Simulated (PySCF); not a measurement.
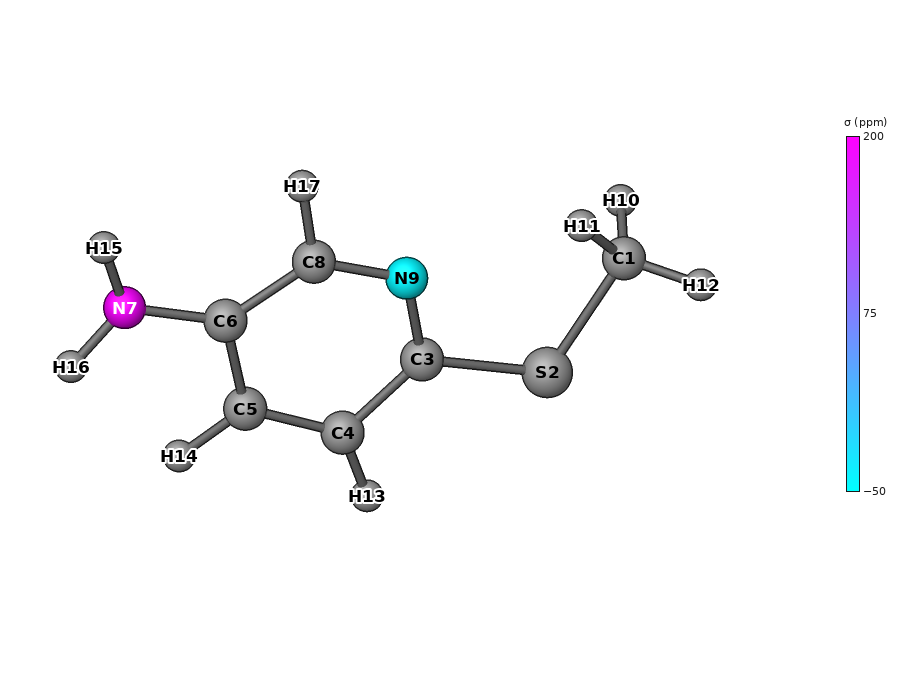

Atoms are coloured by their isotropic NMR shieldings (N only, the others grey). Geometry: a frame of a GFN2-xTB molecular-dynamics simulation, not a minimum. Level of theory: GIAO PBE0/pcSseg-1 NMR shielding, non-relativistic, gas phase (PySCF 2.14.0).

Give the isotropic NMR shieldings of the N atoms atom by atom.

```tsv
atom	σ (ppm)
N7	192.9
N9	−40.3
```

Timing: the PBE0/pcSseg-1 NMR shielding run behind this (17 atoms in its input) needed 27 s of wall time on one thread of Intel Xeon Platinum 8488C, with a peak memory of 0.94 GiB. The host was shared with other jobs.
